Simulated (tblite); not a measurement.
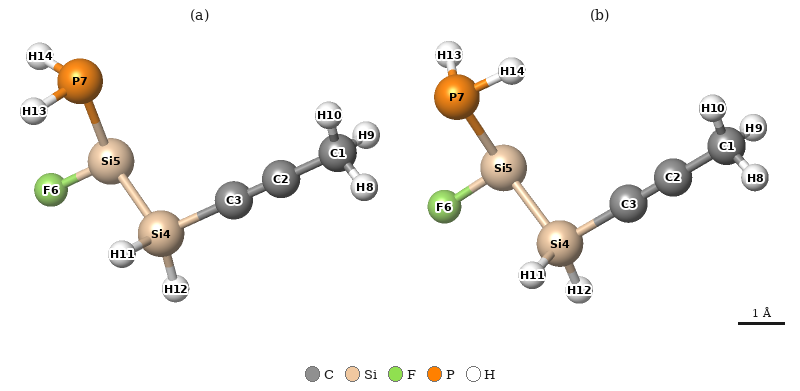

The structure of C3H7FPSi2 (multiplicity 2) before (left) and after (right) a relaxation, at one scale.

Style: ball-and-stick. Shown at a tilt.

All numbers below come from tblite 0.8.0, GFN2-xTB geometry optimisation, gas phase. 

What changed between the two?

After 141 geometry steps the energy has fallen by 6.25 kcal/mol. H14 moves most after the best rigid fit: 2.26 Å. By element the largest moves are H 2.26 Å, P 0.65 Å, F 0.47 Å, C 0.30 Å, Si 0.26 Å. Some distances before and after: Si5–F6 1.603 → 1.645 Å, P7–H14 1.418 → 1.385 Å, Si4–H12 1.500 → 1.469 Å, Si5–P7 2.231 → 2.253 Å. Bond angles that change, for instance: Si4–Si5–F6 111.0° → 102.4°, Si5–Si4–H11 111.0° → 119.0°, F6–Si5–P7 106.8° → 101.1°. Among other motions, groups turn about Si5–P7 by about 135°. Cost: 1.1 s on 1 thread of Arm Neoverse V2 (shared host).
